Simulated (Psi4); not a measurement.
# Excited-state calculation, with input and output: SiNH₂F

The run: excited-state calculation of SiNH₂F, SMILES N[Si]F. Method and program: CIS/def2-SVP, RHF (Psi4 1.11).

The geometry comes from this level: PBE0-D4/def2-TZVP.

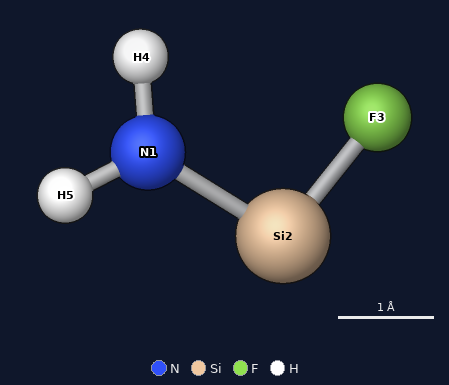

**Figure 1.** The structure (ball-and-stick view, seen at a tilt; atoms are numbered from 1 in the order of the input). Bond lengths as drawn: F–Si 1.62 Å, H–N 1.01 Å and N–Si 1.70 Å.

Input (fh2nsi.dat):
```python
memory 1600 MB

molecule {
  0 1
  N     -0.421300     0.240100    -0.331100
  Si     0.136100    -1.133600     0.505100
  F      1.565400    -0.548800     1.001500
  H      0.085400     1.109600    -0.420900
  H     -1.315700     0.259100    -0.796000
  symmetry c1
}

set {
  basis def2-SVP
  puream true
  scf_type pk
  save_jk true
}

from psi4.driver.procrouting.response.scf_response import tdscf_excitations
e, wfn = energy('scf', return_wfn=True)
states = tdscf_excitations(wfn, states=4, tda=True)
print_variables()
```

Run on 1 thread of AMD EPYC (Zen 3), 24 GiB of memory available, shared host.

Launched with:
```bash
psi4 -i fh2nsi.dat -o fh2nsi.out -n 1
```

Output:
```
Psi4 1.11 release

   => Loading Basis Set <=

    Name: DEF2-SVP
    Role: ORBITAL
    Keyword: BASIS

         ---------------------------------------------------------
                                   SCF
                              RHF Reference
                        1 Threads,   1525 MiB Core
         ---------------------------------------------------------

  ==> Geometry <==

    Molecular point group: c1
    Full point group: C1

    Geometry (in Angstrom), charge = 0, multiplicity = 1:

       Center              X                  Y                   Z               Mass
    ------------   -----------------  -----------------  -----------------  -----------------
         N           -0.840519532927     0.833797613493    -0.764398139167    14.003074004430
         SI          -0.283119532927    -0.539902386507     0.071801860833    27.976926534650
         F            1.146180467073     0.044897613493     0.568201860833    18.998403162730
         H           -0.333819532927     1.703297613493    -0.854198139167     1.007825032230
         H           -1.734919532927     0.852797613493    -1.229298139167     1.007825032230

  Running in c1 symmetry.

  Rotational constants: A =      0.84034  B =      0.28825  C =      0.21463 [cm^-1]
  Rotational constants: A =  25192.88363  B =   8641.41439  C =   6434.36276 [MHz]
  Nuclear repulsion =  101.776393563974182

  Charge       = 0
  Multiplicity = 1
  Electrons    = 32
  Nalpha       = 16
  Nbeta        = 16

  ==> Algorithm <==

  SCF Algorithm Type is PK.
  DIIS enabled.
  MOM disabled.
  Fractional occupation disabled.
  Guess Type is SAD.
  Energy threshold   = 1.00e-06
  Density threshold  = 1.00e-06
  Integral threshold = 1.00e-12

  ==> Primary Basis <==

  Basis Set: DEF2-SVP
    Blend: DEF2-SVP
    Number of shells: 26
    Number of basis functions: 56
    Number of Cartesian functions: 59
    Spherical Harmonics?: true
    Max angular momentum: 2

  ==> Integral Setup <==

  Using in-core PK algorithm.
   Calculation information:
      Number of atoms:                   5
      Number of AO shells:              26
      Number of primitives:             52
      Number of atomic orbitals:        59
      Number of basis functions:        56

      Integral cutoff                 1.00e-12
      Number of threads:                 1

  Performing in-core PK
  Using 2548812 doubles for integral storage.
  We computed 59855 shell quartets total.
  Whereas there are 61776 unique shell quartets.

  ==> DiskJK: Disk-Based J/K Matrices <==

    J tasked:                  Yes
    K tasked:                  Yes
    wK tasked:                  No
    Memory [MiB]:             1144
    Schwarz Cutoff:          1E-12

  Minimum eigenvalue in the overlap matrix is 2.4860908911E-02.
  Reciprocal condition number of the overlap matrix is 5.4775970151E-03.
    Using symmetric orthogonalization.

  ==> Pre-Iterations <==

  SCF Guess: Superposition of Atomic Densities via on-the-fly atomic UHF (no occupation information).

   -------------------------
    Irrep   Nso     Nmo
   -------------------------
     A         56      56
   -------------------------
    Total      56      56
   -------------------------

  ==> Iterations <==

                        Total Energy        Delta E     RMS |[F,P]|

   @RHF iter SAD:  -442.94399206575548   -4.42944e+02   0.00000e+00
   @RHF iter   1:  -443.73875729850647   -7.94765e-01   8.10982e-03 ADIIS/DIIS
   @RHF iter   2:  -443.80307220184420   -6.43149e-02   4.67825e-03 ADIIS/DIIS
   @RHF iter   3:  -443.82896954014518   -2.58973e-02   5.06943e-04 ADIIS/DIIS
   @RHF iter   4:  -443.82958301976237   -6.13480e-04   7.70661e-05 DIIS
   @RHF iter   5:  -443.82959797516628   -1.49554e-05   1.97952e-05 DIIS
   @RHF iter   6:  -443.82959890478463   -9.29618e-07   7.81741e-06 DIIS
   @RHF iter   7:  -443.82959903162316   -1.26839e-07   2.21630e-06 DIIS
   @RHF iter   8:  -443.82959905170560   -2.00824e-08   5.88350e-07 DIIS
  Energy and wave function converged.

  ==> Post-Iterations <==

    Orbital Energies [Eh]
    ---------------------

    Doubly Occupied:

       1A    -68.795049     2A    -26.257672     3A    -15.559933
       4A     -6.159602     5A     -4.267020     6A     -4.266237
       7A     -4.264760     8A     -1.538389     9A     -1.139166
      10A     -0.741726    11A     -0.684565    12A     -0.655795
      13A     -0.639586    14A     -0.607338    15A     -0.439375
      16A     -0.355852

    Virtual:

      17A      0.086352    18A      0.158826    19A      0.192535
      20A      0.243722    21A      0.269053    22A      0.346137
      23A      0.580376    24A      0.608029    25A      0.645544
      26A      0.679952    27A      0.715482    28A      0.718839
      29A      0.795554    30A      0.894930    31A      0.985738
      32A      0.991770    33A      1.036547    34A      1.097881
      35A      1.227486    36A      1.242064    37A      1.517957
      38A      1.575163    39A      1.575471    40A      1.612736
      41A      1.896091    42A      1.952056    43A      2.031890
      44A      2.154909    45A      2.455555    46A      2.507290
      47A      2.786971    48A      2.917975    49A      3.122155
      50A      3.468770    51A      3.472788    52A      3.476059
      53A      3.539328    54A      3.544293    55A      3.688121
      56A      3.934135

    Final Occupation by Irrep:
              A
    DOCC [    16 ]
    NA   [    16 ]
    NB   [    16 ]

  @RHF Final Energy:  -443.82959905170560

   => Energetics <=

    Nuclear Repulsion Energy =            101.7763935639741817
    One-Electron Energy =                -818.4678632278685200
    Two-Electron Energy =                 272.8618706121887953
    Total Energy =                       -443.8295990517055998

Computation Completed

Properties will be evaluated at   0.000000,   0.000000,   0.000000 [a0]

Properties computed using the SCF density matrix

 Multipole Moments:

 ------------------------------------------------------------------------------------
     Multipole            Electronic (a.u.)      Nuclear  (a.u.)        Total (a.u.)
 ------------------------------------------------------------------------------------

 L = 1.  Multiply by 2.5417464519 to convert [e a0] to [Debye]
 Dipole X            :          2.3639008           -3.0243650           -0.6604642
 Dipole Y            :         -1.8229929            2.3397146            0.5167217
 Dipole Z            :          1.9403452           -2.4854442           -0.5450991
 Magnitude           :                                                    1.0001736

 ------------------------------------------------------------------------------------

	total time  =          0 seconds =       0.00 minutes

******************************************************************************************
**********                               WARNING                                **********
**********       The names of excited state variables changed between 1.5       **********
**********     and 1.6. For a quick solution, remove the symmetry specifier     **********
**********   from the variable name. For full details, see 'Notes on Psivars'   **********
**********                        in the documentation.                         **********
******************************************************************************************

         ---------------------------------------------------------
                         TDSCF excitation energies
         ---------------------------------------------------------

  ==> Options <==

     Residual threshold  : 1.0000e-04
     Initial guess       : denominators
     Reference           : RHF
     Solver type         : TDA (Davidson)

  ==> Requested Excitations <==

      4 singlet states with A symmetry

  ==> Seeking the lowest 4 singlet states with A symmetry

                         Generalized Davidson Solver

  ==> Options <==

    Max number of iterations        = 60
    Eigenvector tolerance           = 1.0000e-04
    Max number of expansion vectors = 800

  => Iterations <=
                           Max[D[value]]     Max[|R|]   # vectors
  DavidsonSolver iter   1:   3.41986e-01  1.24356e-01     16
  DavidsonSolver iter   2:   1.71738e-02  3.70981e-02     20
  DavidsonSolver iter   3:   1.56508e-03  8.06581e-03     24
  DavidsonSolver iter   4:   6.03483e-05  2.65011e-03     28
  DavidsonSolver iter   5:   4.30191e-06  6.39764e-04     32
  DavidsonSolver iter   6:   2.63774e-07  1.24730e-04     36
  DavidsonSolver iter   7:   6.69055e-09  7.55035e-05     37      Converged

******************************************************************************************
**********                               WARNING                                **********
**********  Length-gauge rotatory strengths are **NOT** gauge-origin invariant  **********
******************************************************************************************

                                    Excitation Energy         Total Energy        Oscillator Strength             Rotatory Strength
     #   Sym: GS->ES (Trans)        au              eV              au          au (length)    au (velocity)    au (length)    au (velocity)
    ---- -------------------- --------------- --------------- --------------- --------------- --------------- --------------- ---------------
     1        A->A (1 A)       0.21472         5.84284        -443.61488       0.2563          0.0261         -0.0000          0.0000
     2        A->A (1 A)       0.29042         7.90276        -443.53918       0.1391          0.0724         -0.0000         -0.0000
     3        A->A (1 A)       0.31224         8.49658        -443.51736       0.4817          0.1659          0.0000          0.0000
     4        A->A (1 A)       0.33232         9.04290        -443.49728       0.0471          0.0922          0.0000          0.0000

Contributing excitations
Only contributions with abs(coeff) > 1.00e-01 will be printed:

Excited State    1 (1 A):   0.21472 au   212.20 nm f = 0.2563
  Sums of squares: Xssq =  1.000000e+00
     16a  ->  17a     0.983691 (96.765%)

Excited State    2 (1 A):   0.29042 au   156.89 nm f = 0.1391
  Sums of squares: Xssq =  1.000000e+00
     15a  ->  17a    -0.603208 (36.386%)
     16a  ->  18a     0.719426 (51.757%)
     16a  ->  19a    -0.304109 ( 9.248%)

Excited State    3 (1 A):   0.31224 au   145.92 nm f = 0.4817
  Sums of squares: Xssq =  1.000000e+00
     15a  ->  17a    -0.740071 (54.771%)
     16a  ->  18a    -0.452473 (20.473%)
     16a  ->  19a     0.438583 (19.236%)
     16a  ->  21a     0.134142 ( 1.799%)

Excited State    4 (1 A):   0.33232 au   137.11 nm f = 0.0471
  Sums of squares: Xssq =  1.000000e+00
     15a  ->  18a     0.878110 (77.108%)
     15a  ->  19a     0.441702 (19.510%)
     15a  ->  21a    -0.124777 ( 1.557%)

******************************************************************************************
**********                               WARNING                                **********
**********       The names of excited state variables changed between 1.5       **********
**********     and 1.6. For a quick solution, remove the symmetry specifier     **********
**********   from the variable name. For full details, see 'Notes on Psivars'   **********
**********                        in the documentation.                         **********
******************************************************************************************

  Variable Map:
  ----------------------------------------------------------------------------
  "CURRENT ENERGY"           =>    -443.829599051706
  "CURRENT REFERENCE ENERGY" =>    -443.829599051706
  "DD SOLVATION ENERGY"      =>       0.000000000000
  "HF KINETIC ENERGY"        =>     443.366700751461
  "HF POTENTIAL ENERGY"      =>    -887.196299803167
  "HF TOTAL ENERGY"          =>    -443.829599051706
  "HF VIRIAL RATIO"          =>       2.001044052924
  "NUCLEAR REPULSION ENERGY" =>     101.776393563974
  "ONE-ELECTRON ENERGY"      =>    -818.467863227869
  "PCM POLARIZATION ENERGY"  =>       0.000000000000
  "PE ENERGY"                =>       0.000000000000
  "SCF ITERATION ENERGY"     =>    -443.829599051706
  "SCF ITERATIONS"           =>       8.000000000000
  "SCF TOTAL ENERGY"         =>    -443.829599051706
  "TWO-ELECTRON ENERGY"      =>     272.861870612189

  Array Variable Map:
  ----------------------------------------------------------------------------
  "CURRENT DIPOLE"           =>      -0.660464188411 ... -0.545099071825 1 by 3
  "SCF DIPOLE"               =>      -0.660464188411 ... -0.545099071825 1 by 3
  "SCF TOTAL ENERGIES"       =>    -442.943992065755 ... -443.829599051706 1 by 9

    Psi4 run time: 0:00:01.62
```

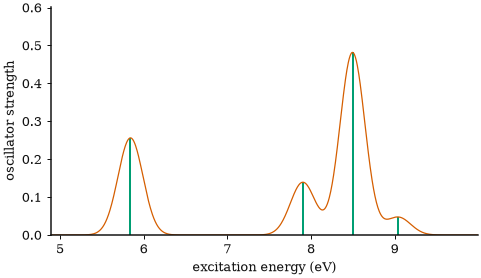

**Figure 2.** Computed excitations as sticks (degenerate states added up, dark ones marked on the axis), with a Gaussian envelope of 0.35 eV full width at half maximum, scaled to the tallest. Of the 4 states the lowest lies at 5.84 eV (f = 0.256); the strongest line is at 8.50 eV, or 146 nm (f = 0.482).

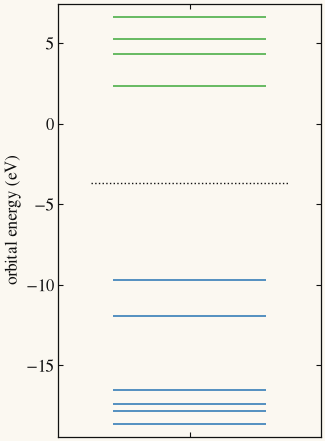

**Figure 3.** Orbital energies near the frontier (SCF reference); the dotted line parts filled from empty levels, and levels within 0.02 eV of each other stand side by side. Highest filled −9.68 eV, lowest empty 2.35 eV, 12.03 eV apart.

Results in brief:

```csv
quantity,value
outcome,converged
total energy,−443.829599 hartree
basis functions,56
HOMO of the SCF reference,−9.68 eV
LUMO of the SCF reference,2.35 eV
lowest excitation,5.84 eV
wall time,2.8 s
peak memory,0.21 GiB
```
